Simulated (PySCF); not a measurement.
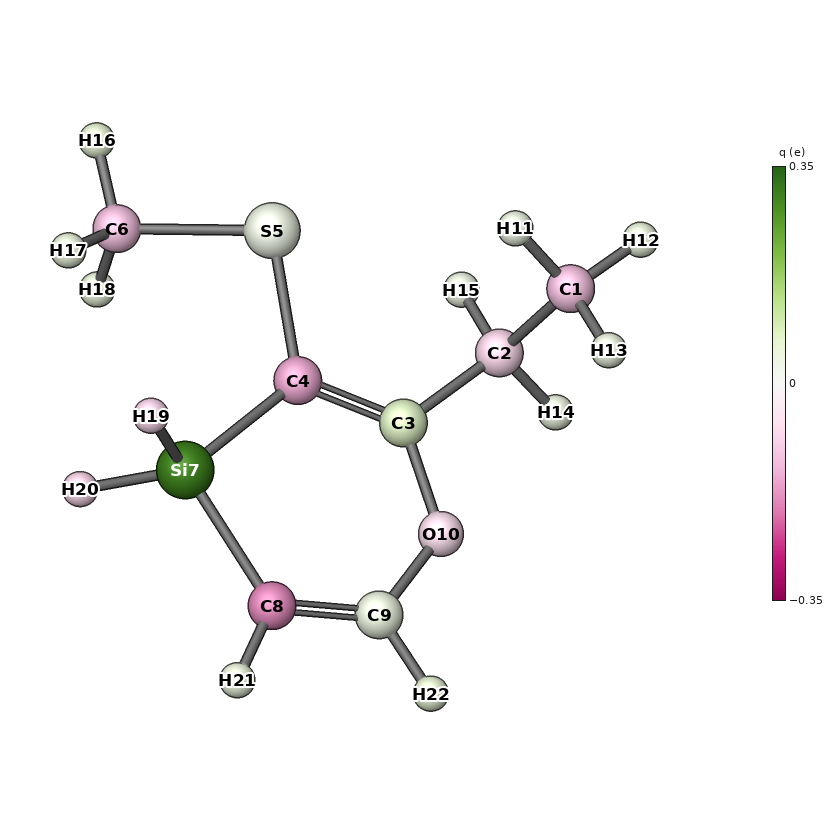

Atoms are coloured by their Hirshfeld charges. The computed structure is the end point of a GFN2-xTB optimisation. No frequency run is at hand to confirm it as a minimum. Properties computed with PBE0/pcSseg-1, gas phase (PySCF 2.14.0).

Question: Which atom carries the highest charge (most positive or least negative)?

Answer: Si7 (0.30 e).

Question: And the lowest?

Answer: C8 (−0.18 e).

Give the Hirshfeld charges atom by atom.

```csv
atom,value (e)
C1,−0.12
C2,−0.08
C3,0.08
C4,−0.15
S5,0.03
C6,−0.12
Si7,0.30
C8,−0.18
C9,0.04
O10,−0.07
H11,0.03
H12,0.04
H13,0.04
H14,0.04
H15,0.03
H16,0.06
H17,0.04
H18,0.05
H19,−0.08
H20,−0.08
H21,0.05
H22,0.06
```

The geometry is semi-empirical. Around Si such bond lengths and angles can be off by a tenth of an ångström or more and by several degrees, and values that hang on the shape move with them.

Timing: the PBE0/pcSseg-1 NMR shielding run behind this (22 atoms in its input) took 49 s (wall time) on one thread of Intel Xeon 6975P-C, with a peak memory of 1.1 GiB. The host was shared with other jobs.
